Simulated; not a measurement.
## Electronic structure of CH₃BGaO (charge +1) in real space

The calculation's input:

```
crystal:
  periodic: [false, false, false]
  atoms:
    - {symbol: C, position_ang: [-0.593256, 2.725887, -1.540190]}
    - {symbol: B, position_ang: [0.037150, 1.797377, -0.529008]}
    - {symbol: Ga, position_ang: [1.432483, -0.268134, 1.722253]}
    - {symbol: O, position_ang: [0.550299, 1.041360, 0.293911]}
    - {symbol: H, position_ang: [-1.588242, 3.050407, -1.192098]}
    - {symbol: H, position_ang: [0.038788, 3.618067, -1.685147]}
    - {symbol: H, position_ang: [-0.708038, 2.212771, -2.509739]}
basis:
  gaussian:
    orbitals: def2-TZVPD
total_charge: 1
hamiltonian:
  xc: {name: PBE0}
output: {forces: true, orbitals: {seedname: orbitals}}
```

Launched as:

```sh
dft run input.yaml --threads 2 --pin off --max-ram 4350MiB --events-out events.jsonl --progress --plain --runs-dir runs
```

Geometry: B3LYP-D3(BJ)/def2-SVP.

All numbers below come from isolated molecule in a Gaussian basis; Kohn-Sham density functional theory, functional PBE0.

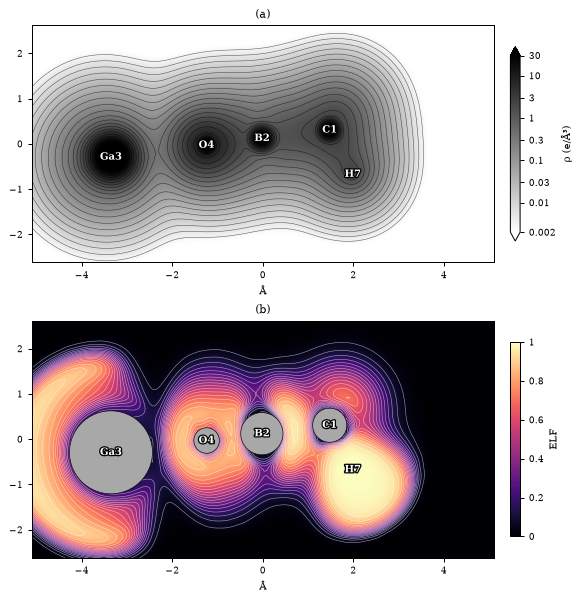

Figure 1. (a) electron density; (b) electron localisation function on the plane of atoms B2, C1 and H7. Grey discs cover the atomic cores in the ELF map.

> Describe what can be read from this map.

- Atoms in the plane: C, B, Ga, O and H.
- B–O (1.23 Å): ρ is about 2.8 e/Å³ halfway; the ELF peaks at about 0.85 between the atoms: a polar covalent bond.
- C–B (1.51 Å): ρ is about 1.5 e/Å³ halfway; the ELF peaks at about 0.95 between the atoms: localised, covalent bonding.
- Ga–O (2.13 Å): the density is about 0.39 e/Å³ at the midpoint; the ELF peaks at about 0.90 in the valence shell of O, 0.6 Å from its nucleus, and is about 0.20 at the midpoint.
- C–H (1.10 Å): ρ at the midpoint is about 1.9 e/Å³; the ELF climbs to about 1 towards the hydrogen, as it does in any bond to H; a covalent bond by its length.

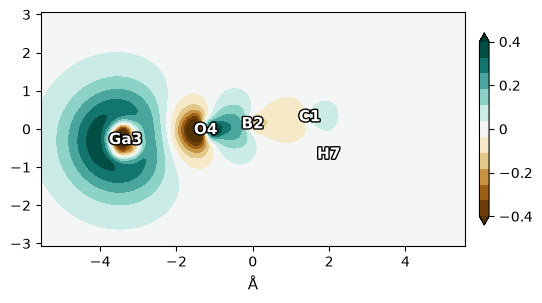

Figure 2. One frontier orbital on the plane of atoms B2, C1 and H7 (values in Å⁻³ᐟ²; the overall sign is arbitrary).

> Which orbital is it: HOMO or LUMO?

The HOMO, at −13.67 eV. Its weight (Hirshfeld) is mainly on Ga3 (about 90 %) and O4 (about 10 %).

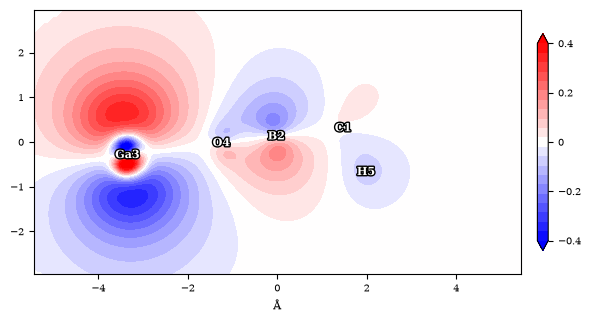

Figure 3. The LUMO on the plane of atoms B2, C1 and H5 (values in Å⁻³ᐟ²; the overall sign is arbitrary).

> What is the character of this orbital?

By Hirshfeld shares it lies mainly on Ga3 (about 90 %). Its energy is −6.36 eV.

Cost: the run behind this (7 atoms in its input) took 3.9 s on 2 threads of Arm Neoverse V2. The host was shared, and the program was a development build.
